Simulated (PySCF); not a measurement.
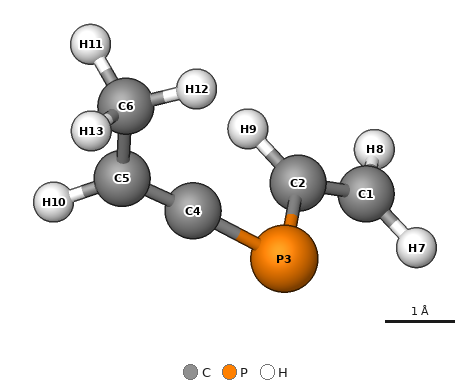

*The structure (ball-and-stick view, seen at a tilt; atoms are numbered from 1 in the order of the input).*

Bond lengths as drawn: C–C 1.30 to 1.50 Å, C–H 1.08 to 1.09 Å and C–P 1.64 to 1.82 Å.

Excited-state calculation of C5H7P

C5H7P, SMILES C=CP=C=CC, computed with TDDFT PBE0/def2-SVPD, vertical, gas phase, core orbitals frozen in the response (PySCF 2.14.0).

The geometry comes from this level: GFN2-xTB.

## The input
```
{"job": {"kind": "uv", "xc": "PBE0", "basis": "def2-SVPD", "nstates": 6, "ntriplets": 2}, "charge": 0, "multiplicity": 1}
C      3.309775     0.251834    -0.277335
C      2.001590     0.112296    -0.445558
P      1.038325    -1.129539     0.476469
C     -0.451088    -0.797599    -0.130426
C     -1.677062    -0.618584    -0.520372
C     -2.654105     0.318681     0.124879
H      3.858624    -0.362529     0.418035
H      3.883079     0.983397    -0.824255
H      1.456691     0.733128    -1.144981
H     -2.051336    -1.144776    -1.393936
H     -2.923380     1.113756    -0.570501
H     -2.231691     0.761390     1.023207
H     -3.563810    -0.220969     0.385798
```

The first line tells a small driver script what to run in PySCF; the rest is the geometry in Å.

Machine: 1 CPU thread, shared host.

Run as:
```bash
OMP_NUM_THREADS=1 python <driver script> task.json out
```

## Output
```
coarse grid: 11400 points
cycle   1  E = -535.3001238033  dE =  5.991e-01  |g| = 3.373e-01  |ddm| = 5.614e+00
cycle   2  E = -535.2842595349  dE =  1.586e-02  |g| = 4.066e-01  |ddm| = 1.278e+00
cycle   3  E = -535.3292426568  dE = -4.498e-02  |g| = 1.154e-01  |ddm| = 6.738e-01
cycle   4  E = -535.3331647746  dE = -3.922e-03  |g| = 2.950e-02  |ddm| = 2.064e-01
cycle   5  E = -535.3333921798  dE = -2.274e-04  |g| = 1.053e-02  |ddm| = 7.007e-02
cycle   6  E = -535.3334276411  dE = -3.546e-05  |g| = 3.280e-03  |ddm| = 3.092e-02
cycle   7  E = -535.3334303610  dE = -2.720e-06  |g| = 1.033e-03  |ddm| = 6.274e-03
final grid: 105576 points
cycle   8  E = -535.4010796799  dE = -1.914e-05  |g| = 7.685e-03  |ddm| = 9.036e-02
cycle   9  E = -535.4010607055  dE =  1.897e-05  |g| = 1.096e-02  |ddm| = 2.484e-02
cycle  10  E = -535.4010946833  dE = -3.398e-05  |g| = 2.423e-03  |ddm| = 1.683e-02
cycle  11  E = -535.4010964897  dE = -1.806e-06  |g| = 2.419e-04  |ddm| = 3.841e-03
cycle  12  E = -535.4010965060  dE = -1.627e-08  |g| = 1.062e-04  |ddm| = 8.451e-04
cycle  13  E = -535.4010965089  dE = -2.895e-09  |g| = 3.966e-05  |ddm| = 2.258e-04
cycle  14  E = -535.4010965093  dE = -3.978e-10  |g| = 9.431e-06  |ddm| = 7.571e-05
```

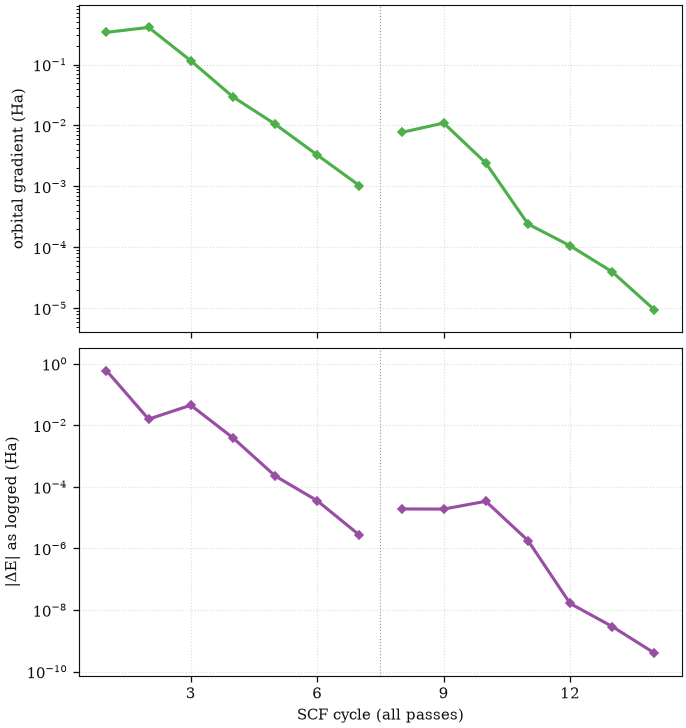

*Convergence of the self-consistent field: orbital gradient and size of the energy change against the SCF cycle. The dotted line marks the change from a coarse to the final integration grid.*

The first 7 cycles use a coarse grid, the final grid takes over at cycle 8, and the field converges after 14 cycles in all.

```
converged SCF energy = -535.4010965093

Static polarisability (au): isotropic 97.399, principal 62.248 72.346 157.602

Singlet excitations
state   eV       nm        f      main configurations
  1   4.1632    297.8   0.00309   H-1->L 0.97
  2   4.8677    254.7   0.23035   H->L 0.70, H->L+1 0.20
  3   4.9307    251.5   0.06533   H->L+1 0.77, H->L 0.17
  4   5.7809    214.5   0.00134   H-2->L 0.77, H-1->L+2 0.11, H-3->L 0.10
  5   5.9538    208.2   0.01443   H->L+2 0.73, H-3->L 0.21
  6   6.2623    198.0   0.10717   H-1->L+2 0.75, H-2->L 0.10, H-1->L+1 0.09

Triplet excitations (Tamm-Dancoff, eV): 2.7263 3.6737
```

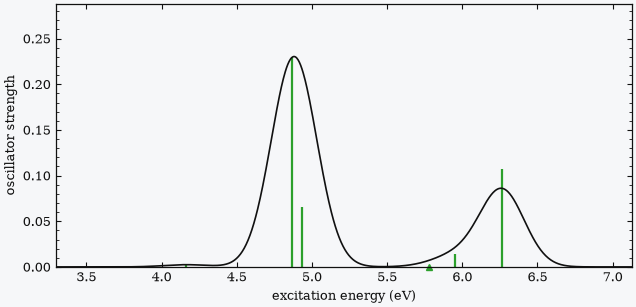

*Computed excitations as sticks (degenerate states added up, dark ones marked on the axis), with a Gaussian envelope of 0.35 eV full width at half maximum, scaled to the tallest.*

Of the 6 states the lowest lies at 4.16 eV (f = 0.003); the strongest line is at 4.87 eV, or 255 nm (f = 0.230).

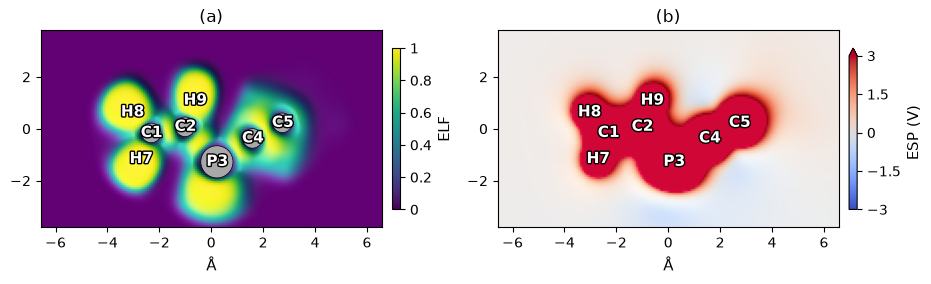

*(a) electron localisation function; (b) molecular electrostatic potential on the plane of atoms P3, C2 and H9. Grey discs, where drawn, cover atomic cores.*

The section cuts through C, P and H sites. C–C (1.30 Å): the ELF peaks at about 0.95 between the atoms (a double or triple bond). C–P (1.82 Å): the ELF peaks at about 0.95 between the atoms (localised, shared-pair bonding).

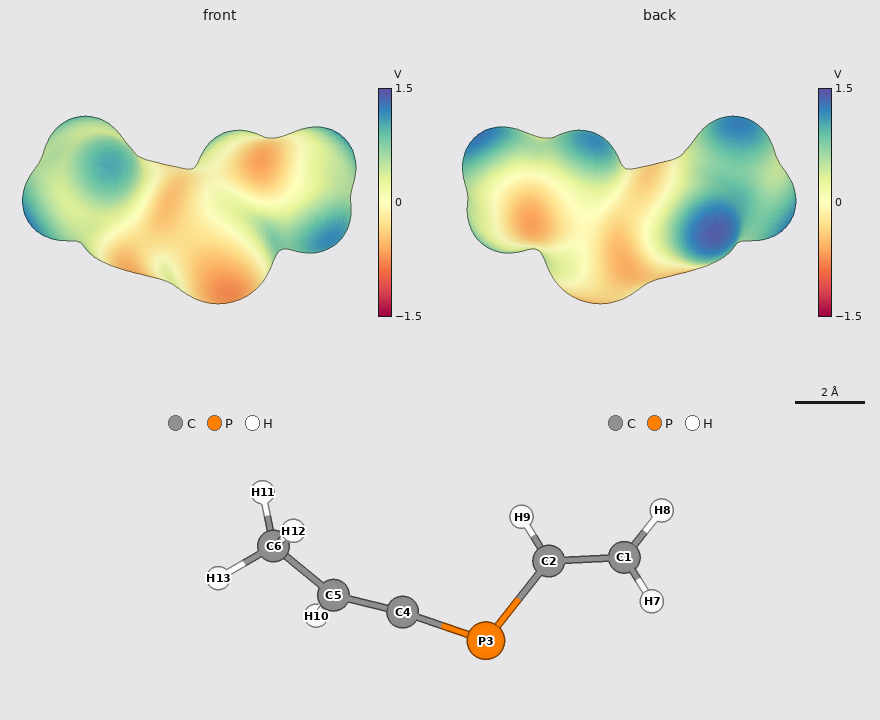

*The electrostatic potential painted on the density surface at 0.004 e/bohr³, seen face on and from behind; red is negative and blue positive. The bare structure is drawn below in the same view.*

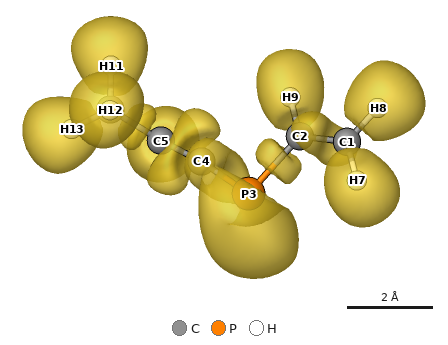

*Isosurface of the electron localisation function at 0.75 (yellow), seen at a tilt. Core shells and regions of very low density are left out.*

Values along the shortest contacts: C–C (1.30 Å): the ELF peaks at about 0.95 between the atoms (a double or triple bond). C–P (1.64 Å): the ELF peaks at about 0.90 between the atoms, which marks a shared electron pair.

## Results in brief

- outcome: converged
- total energy: −535.401097 hartree
- HOMO: −6.72 eV
- LUMO: −1.45 eV
- dipole moment: 1.61 D
- mean polarisability: 97.40 a.u.
- lowest singlet excitation: 4.16 eV
- wall time: 22 s
- peak memory: 0.74 GiB

Hardware: one thread of Arm Neoverse V1. The machine was shared with other jobs.
